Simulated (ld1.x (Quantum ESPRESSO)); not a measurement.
**Al: generating and testing a PAW potential**

Do these settings give a usable potential? It is generated, then checked for transferability, scattering, ghosts and hardness.

The numbers are computed with ld1.x (Quantum ESPRESSO) 7.5 (PBE, scalar-relativistic, spin-unpolarised reference atom).

### Step 1. The atom and the settings

Typed settings, in words:

| Quantity | Value |
| --- | --- |
| element | aluminium (Al, Z = 13) |
| type | PAW |
| frozen core | [He] |
| valence charge | 11 |
| reference configuration | 2s2 2p6 3s2 3p1 |
| partial waves | 2s (bound): rcut 1.10, rcutus 1.30 bohr; 3s (bound): rcut 1.10, rcutus 1.30 bohr; 2p (bound): rcut 1.05, rcutus 1.15 bohr; 3p (bound): rcut 1.05, rcutus 1.15 bohr; 3d channel at 0.25 Ry: rcut 1.25, rcutus 1.40 bohr; 3d channel at 1.2 Ry: rcut 1.25, rcutus 1.40 bohr |
| local potential | all-electron potential smoothed inside 0.85 bohr (lloc = -1) |
| core correction | Bessel-smoothed model core inside 1.20 bohr |
| augmentation charge | PSQ, inside the norm-conserving radii |

### Step 2. Generating the potential

Contents of Al.in:

```
 &input
   title='Al', zed=13., rel=1, dft='PBE', iswitch=3,
   config='[Ne] 3s2 3p1 3d-2',
   nld=3, rlderiv=1.55, eminld=-10.0, emaxld=5.0, deld=0.04
 /
 &inputp
   pseudotype=3, lpaw=.true., tm=.true., lloc=-1, rcloc=0.85,
   nlcc=.true., new_core_ps=.true., rcore=1.20,
   which_augfun='PSQ', rmatch_augfun_nc=.true.,
   file_pseudopw='Al.UPF', file_wfcaegen='ae.wfc', file_wfcncgen='nc.wfc', file_beta='beta', file_chi='chi', file_wfcusgen='us.wfc'
 /
6
2S  1  0   2.00   0.00  1.10  1.30  0.0
3S  2  0   2.00   0.00  1.10  1.30  0.0
2P  2  1   6.00   0.00  1.05  1.15  0.0
3P  3  1   1.00   0.00  1.05  1.15  0.0
3D  3  2  -2.00   0.25  1.25  1.40  0.0
3D  3  2  -2.00   1.20  1.25  1.40  0.0
 &test
   configts(1)='2s2 2p6 3s2 3p1'
 /
```

Started as:

```
$ ld1.x < Al.in > Al.out
```

What the program wrote to Al.out (without the banner and most projector matrices):

```text
     Program LD1 v.7.5
     --------------------------- All-electron run ----------------------------

     Al
     scalar relativistic calculation

     atomic number is 13.00
     dft =PBE   lsd =0 sic =0 latt =0  beta=0.20 tr2=1.0E-14
     Exchange-correlation= PBE
                           (   1   4   3   4   0   0   0)
     mesh =1135 r(mesh) = 100.48924 a.u. xmin = -7.00 dx = 0.01250
     1 Ry =  13.60569312 eV, c = 137.03599908

     n l     nl                  e(Ry)          e(Ha)          e(eV)
     1 0     1S 1( 2.00)      -111.0670       -55.5335     -1511.1441
     2 0     2S 1( 2.00)        -7.9500        -3.9750      -108.1651
     2 1     2P 1( 6.00)        -5.1187        -2.5593       -69.6432
     3 0     3S 1( 2.00)        -0.5698        -0.2849        -7.7529
     3 1     3P 1( 1.00)        -0.1993        -0.0997        -2.7121

     final scf error:  7.9E-15 reached in  23 iterations

     Etot =    -485.370441 Ry,    -242.685221 Ha,   -6603.801277 eV

     Ekin =     486.252059 Ry,     243.126029 Ha,    6615.796290 eV
     Encl =   -1160.737048 Ry,    -580.368524 Ha,  -15792.632076 eV
     Eh   =     225.977757 Ry,     112.988878 Ha,    3074.584008 eV
     Exc  =     -36.863208 Ry,     -18.431604 Ha,    -501.549499 eV

     normalization and overlap integrals

     s(1S/1S) =  1.000000  <r> =   0.1202  <r2> =    0.0195  r(max) =   0.0779
     s(2S/2S) =  1.000000  <r> =   0.6261  <r2> =    0.4701  r(max) =   0.4954
     s(2P/2P) =  1.000000  <r> =   0.6034  <r2> =    0.4632  r(max) =   0.4264
     s(3S/3S) =  1.000000  <r> =   2.5429  <r2> =    7.5539  r(max) =   2.0856
     s(3P/3P) =  1.000000  <r> =   3.4481  <r2> =   14.3562  r(max) =   2.6447

     ------------------------ End of All-electron run ------------------------

     --------------------- Generating PAW atomic setup --------------------

      Generating local potential from pseudized AE potential:
      Matching radius rcloc =   0.8500

      Local pseudo, rcloc= 0.848 Estimated cut-off energy=    33.34 Ry

      Computing core charge for nlcc:

       r > 1.20 : true rho core
      Core charge pseudized with two Bessel functions
      Integrated core pseudo-charge :   0.00
      Wfc-us  2S rcutus= 1.297  Estimated cut-off energy=    32.65 Ry
      Wfc-us  3S rcutus= 1.297  Estimated cut-off energy=    68.96 Ry
      Wfc-us  2P rcutus= 1.145  Estimated cut-off energy=    63.47 Ry
      Wfc-us  3P rcutus= 1.145  Estimated cut-off energy=   122.81 Ry
      Wfc-us  3D rcutus= 1.398  Estimated cut-off energy=    53.25 Ry
      Wfc-us  3D rcutus= 1.398  Estimated cut-off energy=    54.35 Ry

     Required augmentation: PSQ   radius:    1.400000

     Q pseudized with Bessel functions
     Expected ecutrho=     378.1726 due to l1=  1   l2=  2

     Estimated PAW energy = -178.406427 Ryd

     The PAW screened D coefficients
    -1.97402     2.68561     0.00000     0.00000     0.00000     0.00000
     2.68561     1.44416     0.00000     0.00000     0.00000     0.00000
     0.00000     0.00000    -4.68335    -0.52877     0.00000     0.00000
     0.00000     0.00000    -0.52877    -0.71783     0.00000     0.00000
     0.00000     0.00000     0.00000     0.00000    -0.02046    -0.02226
     0.00000     0.00000     0.00000     0.00000    -0.02226    -0.02271

     The PAW descreened D coefficients (US)
     3.87073    -0.26508     0.00000     0.00000     0.00000     0.00000
    -0.26508    -2.68686     0.00000     0.00000     0.00000     0.00000
     0.00000     0.00000     5.98665    -0.61422     0.00000     0.00000
     0.00000     0.00000    -0.61422    -1.77182     0.00000     0.00000
     0.00000     0.00000     0.00000     0.00000     0.20825     0.21582
     0.00000     0.00000     0.00000     0.00000     0.21582     0.22704

     ------------------- End of pseudopotential generation -------------------

     [... the all-electron block is printed once more ...]


     Computing logarithmic derivative in   1.55476
     Computing logarithmic derivative in   1.55476
     Computing the partial wave expansion
     R is outside the sphere for l=    0 j= 0.00
     R is outside the sphere for l=    0 j= 0.00
     R is outside the sphere for l=    1 j= 0.00
     R is outside the sphere for l=    1 j= 0.00
     R is outside the sphere for l=    2 j= 0.00
     R is outside the sphere for l=    2 j= 0.00

     ---------------------- Testing the pseudopotential ----------------------

     Al
     scalar relativistic calculation

     atomic number is 13.00   valence charge is 11.00
     dft = SLA  PW   PBX  PBC   lsd =0 sic =0 latt =0  beta=0.20 tr2=1.0E-14
     mesh =1135 r(mesh) = 100.48924 xmin = -7.00 dx = 0.01250

     n l     nl             e AE (Ry)        e PS (Ry)    De AE-PS (Ry)
     1 0     2S   1( 2.00)       -7.94999       -7.94990       -0.00009
     2 1     2P   1( 6.00)       -5.11868       -5.11859       -0.00009
     2 0     3S   1( 2.00)       -0.56982       -0.56982       -0.00001
     3 1     3P   1( 1.00)       -0.19934       -0.19933       -0.00001

     eps = 1.2E-15  iter =  6

     Etot =    -485.370441 Ry,    -242.685221 Ha,   -6603.801277 eV
     Etotps =  -178.406409 Ry,     -89.203205 Ha,   -2427.342853 eV

     Ekin =     167.671687 Ry,      83.835843 Ha,    2281.289517 eV
     Encl =    -429.612026 Ry,    -214.806013 Ha,   -5845.169382 eV
     Ehrt =     120.397285 Ry,      60.198643 Ha,    1638.088515 eV
     Ecxc =     -36.863356 Ry,     -18.431678 Ha,    -501.551503 eV
     (Ecc =      -0.000000 Ry,      -0.000000 Ha,      -0.000000 eV)

     ---------------------- End of pseudopotential test ----------------------
```

It took 1.6 s on 1 thread of Neoverse-V1, shared host. This counts the later configuration tests of the new file too.

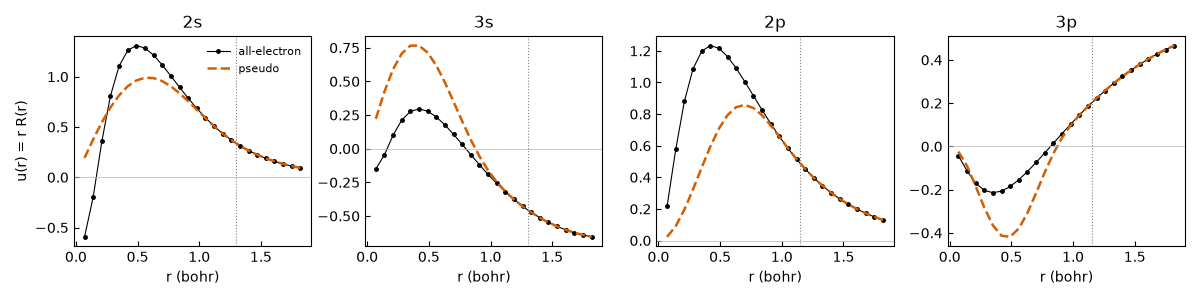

Bound waves of the atom and their pseudo partners (2s, 3s, 2p, 3p), with the matching radii dotted. The curves join 26 sampled radii.

### Step 3. Transferability test

Contents of Al.test.in:

```
 &input
   title='Al', zed=13., rel=1, dft='PBE', iswitch=2,
   config='[Ne] 3s2 3p1 3d-2'
 /
 &test
   file_pseudo='Al.UPF', nconf=8,
   configts(1)='2s2 2p6 3s2 3p1',
   configts(2)='2s2 2p6 3s2 3p0',
   configts(3)='2s2 2p6 3s1 3p0',
   configts(4)='2s2 2p6 3s0 3p0',
   configts(5)='2s2 2p6 3s0 3p3',
   configts(6)='2s2 2p6 3s2 3p0.5',
   configts(7)='2s2 2p6 3s2 3p1.3',
   configts(8)='2s2 2p6 3s1 3p2'
 /
```

Started as:

```
$ ld1.x < Al.test.in > Al.test.out
```

Al.test.out, the pseudopotential blocks:

```text
     ---------------------- Testing the pseudopotential ----------------------

     Al
     scalar relativistic calculation

     atomic number is 13.00   valence charge is 11.00
     dft =SLA  PW   PBX  PBC   lsd =0 sic =0 latt =0  beta=0.20 tr2=1.0E-14
     mesh =1135 r(mesh) = 100.48924 xmin = -7.00 dx = 0.01250

     n l     nl             e AE (Ry)        e PS (Ry)    De AE-PS (Ry)
     1 0     2S   1( 2.00)       -7.94999       -7.94990       -0.00009
     2 1     2P   1( 6.00)       -5.11868       -5.11859       -0.00009
     2 0     3S   1( 2.00)       -0.56982       -0.56982       -0.00001
     3 1     3P   1( 1.00)       -0.19934       -0.19933       -0.00001

     eps = 1.2E-15  iter =  6

     Etot =    -485.370441 Ry,    -242.685221 Ha,   -6603.801276 eV
     Etotps =  -178.406409 Ry,     -89.203205 Ha,   -2427.342853 eV

     Ekin =     167.671687 Ry,      83.835843 Ha,    2281.289517 eV
     Encl =    -429.612026 Ry,    -214.806013 Ha,   -5845.169382 eV
     Ehrt =     120.397285 Ry,      60.198643 Ha,    1638.088515 eV
     Ecxc =     -36.863356 Ry,     -18.431678 Ha,    -501.551503 eV
     (Ecc =      -0.000000 Ry,      -0.000000 Ha,      -0.000000 eV)

     ---------------------- End of pseudopotential test ----------------------

     ---------------------- Testing the pseudopotential ----------------------

     Al
     [...]
     n l     nl             e AE (Ry)        e PS (Ry)    De AE-PS (Ry)
     1 0     2S   1( 2.00)       -8.56277       -8.56225       -0.00052
     2 1     2P   1( 6.00)       -5.73230       -5.73178       -0.00052
     2 0     3S   1( 2.00)       -1.08854       -1.08850       -0.00004
     3 1     3P   1( 0.00)       -0.66543       -0.66538       -0.00005

     eps = 4.9E-15  iter =  9

     Etot =    -484.946999 Ry,    -242.473499 Ha,   -6598.040044 eV
     Etotps =  -177.982974 Ry,     -88.991487 Ha,   -2421.581727 eV
     dEtot_ae =       0.423443 Ry
     dEtot_ps =       0.423435 Ry,   Delta E=       0.000008 Ry

     [...]
     ---------------------- End of pseudopotential test ----------------------

     ---------------------- Testing the pseudopotential ----------------------

     Al
     [...]
     n l     nl             e AE (Ry)        e PS (Ry)    De AE-PS (Ry)
     1 0     2S   1( 2.00)       -9.46422       -9.46329       -0.00093
     2 1     2P   1( 6.00)       -6.63407       -6.63315       -0.00093
     2 0     3S   1( 1.00)       -1.74543       -1.74536       -0.00007
     3 1     3P   1( 0.00)       -1.26440       -1.26431       -0.00009

     eps = 7.4E-16  iter =  9

     Etot =    -483.533964 Ry,    -241.766982 Ha,   -6578.814726 eV
     Etotps =  -176.569956 Ry,     -88.284978 Ha,   -2402.356641 eV
     dEtot_ae =       1.836478 Ry
     dEtot_ps =       1.836453 Ry,   Delta E=       0.000025 Ry

     [...]
     ---------------------- End of pseudopotential test ----------------------

     ---------------------- Testing the pseudopotential ----------------------

     Al
     [...]
     n l     nl             e AE (Ry)        e PS (Ry)    De AE-PS (Ry)
     1 0     2S   1( 2.00)      -10.48406      -10.48285       -0.00121
     2 1     2P   1( 6.00)       -7.65394       -7.65255       -0.00139
     2 0     3S   1( 0.00)       -2.40341       -2.40354        0.00013
     3 1     3P   1( 0.00)       -1.85342       -1.85355        0.00013

     eps = 4.0E-16  iter =  9

     Etot =    -481.443415 Ry,    -240.721707 Ha,   -6550.371360 eV
     Etotps =  -174.479382 Ry,     -87.239691 Ha,   -2373.912927 eV
     dEtot_ae =       3.927026 Ry
     dEtot_ps =       3.927027 Ry,   Delta E=      -0.000001 Ry

     [...]
     ---------------------- End of pseudopotential test ----------------------

     ---------------------- Testing the pseudopotential ----------------------

     Al
     [...]
     n l     nl             e AE (Ry)        e PS (Ry)    De AE-PS (Ry)
     1 0     2S   1( 2.00)       -8.20664       -8.20647       -0.00017
     2 1     2P   1( 6.00)       -5.37358       -5.37340       -0.00018
     2 0     3S   1( 0.00)       -0.68211       -0.68199       -0.00011
     3 1     3P   1( 3.00)       -0.28605       -0.28602       -0.00002

     eps = 9.1E-15  iter =  8

     Etot =    -484.602331 Ry,    -242.301166 Ha,   -6593.350606 eV
     Etotps =  -177.638357 Ry,     -88.819178 Ha,   -2416.892967 eV
     dEtot_ae =       0.768110 Ry
     dEtot_ps =       0.768052 Ry,   Delta E=       0.000058 Ry

     [...]
     ---------------------- End of pseudopotential test ----------------------

     ---------------------- Testing the pseudopotential ----------------------

     Al
     [...]
     n l     nl             e AE (Ry)        e PS (Ry)    De AE-PS (Ry)
     1 0     2S   1( 2.00)       -8.23211       -8.23185       -0.00026
     2 1     2P   1( 6.00)       -5.40112       -5.40086       -0.00026
     2 0     3S   1( 2.00)       -0.81538       -0.81537       -0.00002
     3 1     3P   1( 0.50)       -0.41902       -0.41900       -0.00002

     eps = 6.2E-15  iter = 12

     Etot =    -485.217152 Ry,    -242.608576 Ha,   -6601.715673 eV
     Etotps =  -178.253120 Ry,     -89.126560 Ha,   -2425.257255 eV
     dEtot_ae =       0.153289 Ry
     dEtot_ps =       0.153289 Ry,   Delta E=       0.000000 Ry

     [...]
     ---------------------- End of pseudopotential test ----------------------

     ---------------------- Testing the pseudopotential ----------------------

     Al
     [...]
     n l     nl             e AE (Ry)        e PS (Ry)    De AE-PS (Ry)
     1 0     2S   1( 2.00)       -7.80868       -7.80865       -0.00003
     2 1     2P   1( 6.00)       -4.97726       -4.97722       -0.00004
     2 0     3S   1( 2.00)       -0.44077       -0.44077       -0.00000
     3 1     3P   1( 1.30)       -0.08482       -0.08482       -0.00000

     eps = 5.7E-15  iter =  8

     Etot =    -485.412675 Ry,    -242.706338 Ha,   -6604.375895 eV
     Etotps =  -178.448643 Ry,     -89.224321 Ha,   -2427.917474 eV
     dEtot_ae =      -0.042234 Ry
     dEtot_ps =      -0.042234 Ry,   Delta E=       0.000000 Ry

     [...]
     ---------------------- End of pseudopotential test ----------------------

     ---------------------- Testing the pseudopotential ----------------------

     Al
     [...]
     n l     nl             e AE (Ry)        e PS (Ry)    De AE-PS (Ry)
     1 0     2S   1( 2.00)       -8.08366       -8.08361       -0.00004
     2 1     2P   1( 6.00)       -5.25152       -5.25150       -0.00002
     2 0     3S   1( 1.00)       -0.63016       -0.63012       -0.00004
     3 1     3P   1( 2.00)       -0.24571       -0.24570       -0.00001

     eps = 9.3E-16  iter = 11

     Etot =    -484.992719 Ry,    -242.496359 Ha,   -6598.662099 eV
     Etotps =  -178.028692 Ry,     -89.014346 Ha,   -2422.203744 eV
     dEtot_ae =       0.377723 Ry
     dEtot_ps =       0.377718 Ry,   Delta E=       0.000005 Ry

     [...]
     ---------------------- End of pseudopotential test ----------------------
```

Energies count from the reference configuration 2s2 2p6 3s2 3p1; the error is all-electron less pseudo.

```tsv
valence configuration	charge	ΔE all-electron (eV)	error AE − PS (meV)
2s2 2p6 3s2 3p0	+1	5.761	+0.1
2s2 2p6 3s1 3p0	+2	24.987	+0.3
2s2 2p6 3s0 3p0	+3	53.430	0.0
2s2 2p6 3s0 3p3	0	10.451	+0.8
2s2 2p6 3s2 3p0.5	+0.5	2.086	0.0
2s2 2p6 3s2 3p1.3	-0.3	-0.575	0.0
2s2 2p6 3s1 3p2	0	5.139	+0.1
```

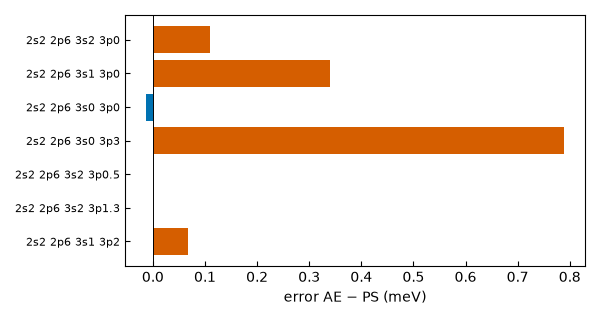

Error of the potential in each test configuration.

### Step 4. Does it scatter like the atom?

Taken from the files of the generation run. The phase is arctan(r·u′/u) with u = r·R, unwrapped, with energies in Ry. A pole is an energy at which the radial function vanishes at the test radius. The pseudo phase is shifted by a multiple of π to meet the all-electron one at the reference energy. Levels narrower than the energy grid can be missing from the poles. Left out: s, where the overlap operator is not positive , so their phases aren't trusted. The last column is the largest difference on the grid between −1 and +1 Ry.

```tsv
channel	radius (bohr)	reference (Ry)	poles AE	poles PS	window around the reference with phases within 0.05 rad (Ry)	largest difference near zero (rad)
p	1.55	-0.20	-4.90	-4.90	the whole range	0.001
d	1.55	0.25	none	none	the whole range	0.000
```

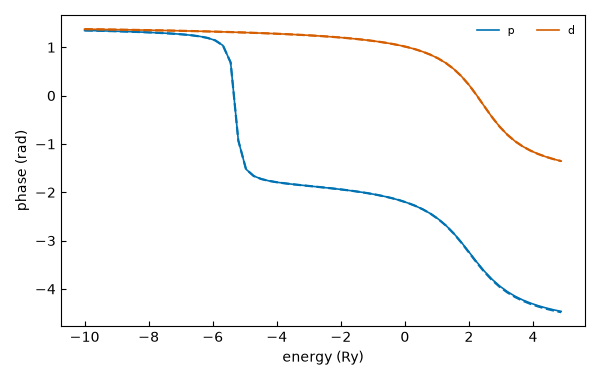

All-electron (solid) and pseudo (dashed) phases against energy.

### Step 5. Cutoff and ghost test in a Bessel basis

This step uses the generator's waves and projectors in a separate script. Basis: spherical Bessel functions vanishing at 20 bohr, q² up to the cutoff; potential fixed at the reference.

No cutoffs are read. The overlap operator is not positive in s (lowest eigenvalue -0.271), so the test is not defined there. The ghost test is not conclusive.

### Step 6. Results

| quantity | value |
| --- | --- |
| cutoffs | not determined |
| bound ghosts | not determined |
| largest test error (AE − PS) | +0.8 meV, for 2s2 2p6 3s0 3p3 |
| largest phase difference near zero energy, channels read | 0.001 rad |
| lowest eigenvalue of the overlap (Bessel basis) | -0.271 (s) |
| density cutoff estimated by the generator | 378 Ry |

What this shows: The overlap operator is not positive definite in s, so a plane-wave run would break down once the basis is large enough. The worst unpolarised test, 2s2 2p6 3s0 3p3, is off by 0.8 meV on 10.5 eV; by total energies transferability rates as very good. No cutoffs are read. Ghosts could not be judged. Near zero energy the phases of the channels with partial waves that could be evaluated agree within 0.001 rad.
